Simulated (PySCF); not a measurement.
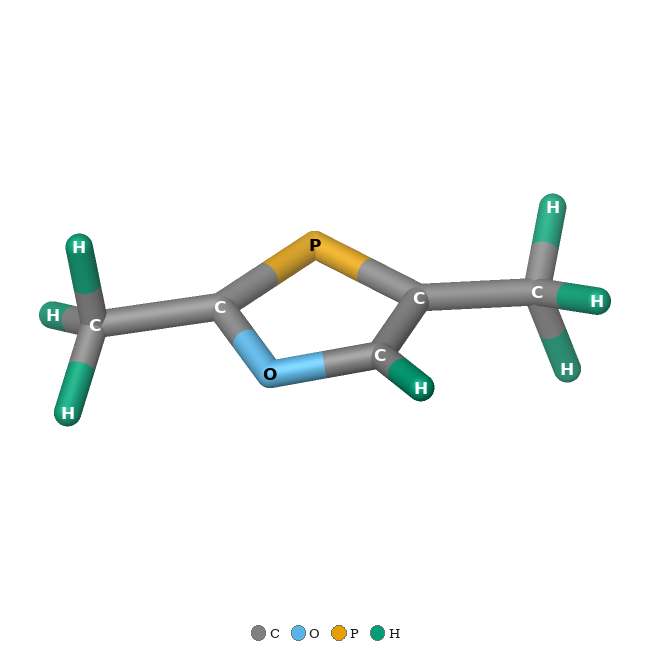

Geometry: a distorted geometry made from a computed GFN2-xTB structure, not a minimum. Properties computed with ωB97X-D/def2-SVPD, gas phase (PySCF 2.14.0). Excitations: vertical, linear response.

Predict the main results.

The species is C₅H₇OP (`Cc1coc(C)p1`).
- dipole moment: 1.07 D
- HOMO energy (Kohn–Sham orbital): −8.15 eV
- LUMO energy (Kohn–Sham orbital): 0.66 eV
- HOMO–LUMO gap: 8.81 eV
- mean static polarisability: 94.3 bohr³
- lowest vertical singlet excitation: 4.78 eV
- its oscillator strength: 0.129
- brightest of the 5 lowest singlets: 6.26 eV
- its oscillator strength: 0.17

Time and hardware: the TDDFT wB97X-D/def2-SVPD run behind this (14 atoms in its input) took 94 s on one thread (processor not recorded).
